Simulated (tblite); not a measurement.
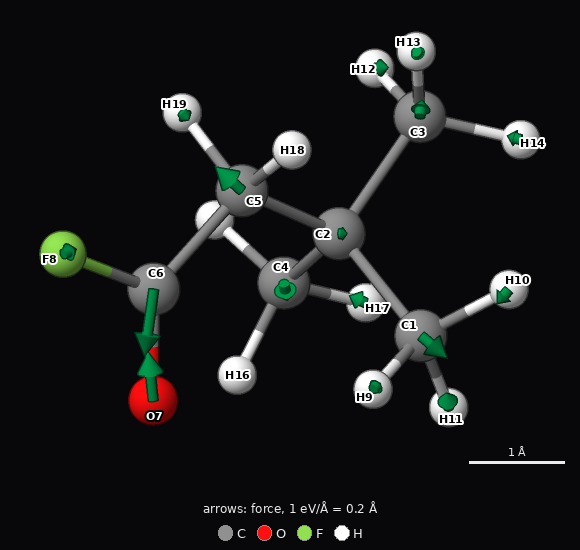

Starting geometry of C6H11FO with the computed forces as green arrows. The picture is a ball-and-stick view, seen from a free direction.

Method: GFN2-xTB geometry optimisation, gas phase (tblite). 

> Is this structure relaxed? If not, where do the atoms go?

It isn't relaxed: the largest force vector, on a C atom, is 3.67 eV/Å. The final displacements have little in common with the starting forces (cosine between the two patterns 0.21). Over 79 geometry steps the energy falls by 59.5 kJ/mol. An H atom moves most after the best rigid fit: 0.79 Å. Largest moves by element: H 0.79 Å, F 0.20 Å, O 0.15 Å, C 0.10 Å. Some distances before and after: C–O 1.220 → 1.178 Å, C–H 1.129 → 1.087 Å, C–C 1.501 → 1.539 Å, C–C 1.469 → 1.487 Å. Bond angles that change, for instance: C–C–F 117.7° → 109.0°, C–C–O 126.3° → 132.8°, C–C–H 105.3° → 110.9°. Among other motions, groups turn about C–C by about 40°, C–C by about 30°.
